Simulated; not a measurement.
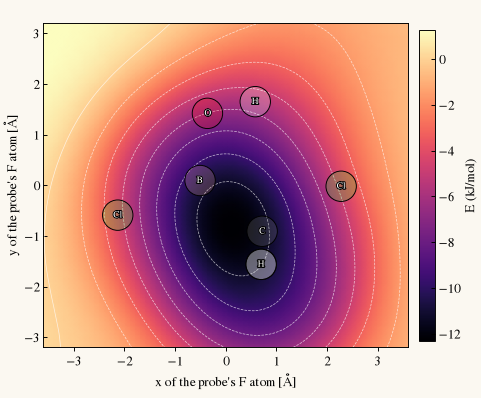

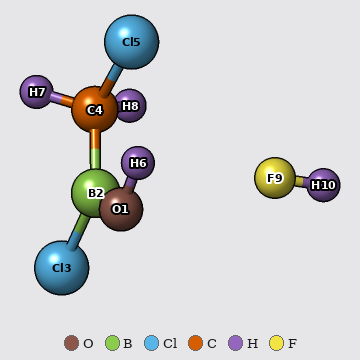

Energy landscape of CH₃BCl₂O (SMILES OB(Cl)CCl) with the probe HF. 
- The probe is moved over a plane parallel to the molecule's main plane, 3.58 Å above it.
- Coordinates scanned: (1) x of the probe's F atom; (2) y of the probe's F atom.
- Nothing is relaxed (molecule and probe rigid, the probe upright with F nearest the plane).
- Grid: 19 × 17 points.
- All energies are given in kJ/mol relative to molecule and probe far apart, each relaxed in its own basis (no counterpoise correction).
- Theory: RKS PBE0-D4/def2-SVP.

Drawn: a smooth colour map with a few white contour lines, labelled circles for the molecule's atoms, projected on the plane. Between grid points the surface is interpolated. The second picture is the structure at the lowest point.

> What does the map say about the system?

The lowest grid point is at x of the probe's F atom = 0.0 Å, y of the probe's F atom = −0.8 Å, −12.3 kJ/mol from molecule and probe far apart, each relaxed in its own basis (no counterpoise correction). It is the only kind of minimum in the scanned range. The highest grid point, x of the probe's F atom = −3.6 Å, y of the probe's F atom = 2.8 Å, lies 13.5 kJ/mol above the lowest. Fitted over the points near the minimum, the curvatures are about 0.028 and 0.05 eV/Å² along the soft and the stiff direction.

Grid values (kJ/mol):

| y of the probe's F atom ↓, x of the probe's F atom → | −3.2 | −2.4 | −1.6 | −0.8 | 0.0 | 0.8 | 1.6 | 2.4 | 3.2 |
| --- | --- | --- | --- | --- | --- | --- | --- | --- | --- |
| 3.2 | 1.2 | 1.0 | 0.5 | −0.3 | −1.2 | −1.6 | −1.6 | −1.3 | −0.9 |
| 2.4 | 1.2 | 0.5 | −0.6 | −2.0 | −3.1 | −3.2 | −2.6 | −1.7 | −1.0 |
| 1.6 | 0.7 | −0.7 | −2.8 | −4.9 | −6.0 | −5.5 | −4.0 | −2.3 | −1.1 |
| 0.8 | 0.0 | −2.1 | −5.2 | −7.9 | −9.0 | −8.0 | −5.6 | −3.1 | −1.4 |
| 0.0 | −0.5 | −3.1 | −6.7 | −9.9 | −11.4 | −10.2 | −7.3 | −4.0 | −1.7 |
| −0.8 | −0.7 | −3.1 | −6.7 | −10.4 | −12.3 | −11.3 | −8.5 | −5.0 | −2.1 |
| −1.6 | −0.5 | −2.4 | −5.6 | −9.3 | −11.4 | −11.0 | −8.8 | −5.5 | −2.3 |
| −2.4 | −0.2 | −1.4 | −3.9 | −7.1 | −9.4 | −9.7 | −8.0 | −5.0 | −2.1 |
| −3.2 | 0.0 | −0.7 | −2.2 | −4.4 | −6.4 | −7.0 | −5.8 | −3.5 | −1.6 |

The table holds every second grid line.

The whole map (323 points run) took 50 min on 1 thread of Arm Neoverse N1 (shared host).
